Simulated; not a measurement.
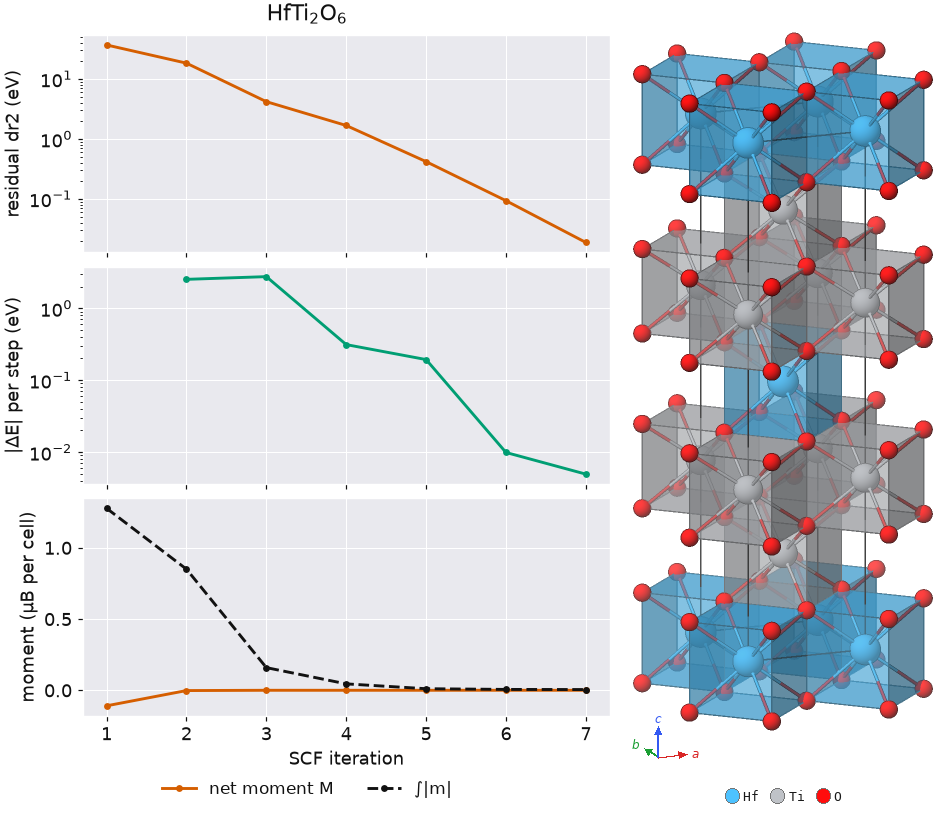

Beside the plot: the structure in its conventional cell.

The plot shows the SCF iterations of a calculation: density residual dr2, step-to-step change of the Harris–Foulkes energy, magnetic moments. dr2 is the charge part; the magnetisation has a residual of its own.

HfTi2O6 (9 atoms in the cell), run with an electronic-structure code.

```
crystal:
  lattice:
    - [-1.7420904897, 1.7420904897, 7.3931131423]
    - [1.7420904897, -1.7420904897, 7.3931131423]
    - [1.7420904897, 1.7420904897, -7.3931131423]
  atoms:
    - { symbol: Hf, position: [0.0, 0.0, 0.0], spin: -4.0 }
    - { symbol: Ti, position: [0.668818355, 0.668818355, 0.0], spin: -1.0 }
    - { symbol: Ti, position: [0.331181645, 0.331181645, 0.0], spin: 2.0 }
    - { symbol: O, position: [0.75, 0.25, 0.5], spin: -0.5 }
    - { symbol: O, position: [0.4127502979, 0.9127502979, 0.5], spin: -4.0 }
    - { symbol: O, position: [0.0872497021, 0.5872497021, 0.5], spin: -0.5 }
    - { symbol: O, position: [0.9127502979, 0.4127502979, 0.5], spin: 2.0 }
    - { symbol: O, position: [0.5872497021, 0.0872497021, 0.5], spin: 2.0 }
    - { symbol: O, position: [0.25, 0.75, 0.5], spin: 4.0 }
basis:
  ecutwfc: 420
kpoints:
  mp_grid: { grid: [12, 12, 12] }
hamiltonian:
  xc: pbe
scf:
  occupations: { method: gaussian, width: 0.02 }
output:
  forces: true
  eigenvalues: true
  stress: true
magnetization:
  spin_polarized: true
```

Launched with:
```bash
dft run input.yaml --threads 1 --pin off --max-ram 2560MiB --backend cpu --events-out ev --progress --plain --runs-dir out
```

Was self-consistency reached?

It did not finish: the time limit cut it off after 7 iterations. The residual is still falling at the last step (down to 0.019).

What is the residual at the start and at the end?

It starts near 40 and ends near 0.019 eV.

What happens to the magnetisation?

The net moment goes from −0.11 to 0.00 μB per cell, though in an unconverged run this needn't be final.

The run behind this (9 atoms in its input) was stopped at its time limit after 3.5 min of wall time on one thread of Intel Xeon Platinum 8259CL (Skylake/Cascade Lake), with a peak memory of 1.8 GiB. The host was shared with other jobs. The program was a development build.
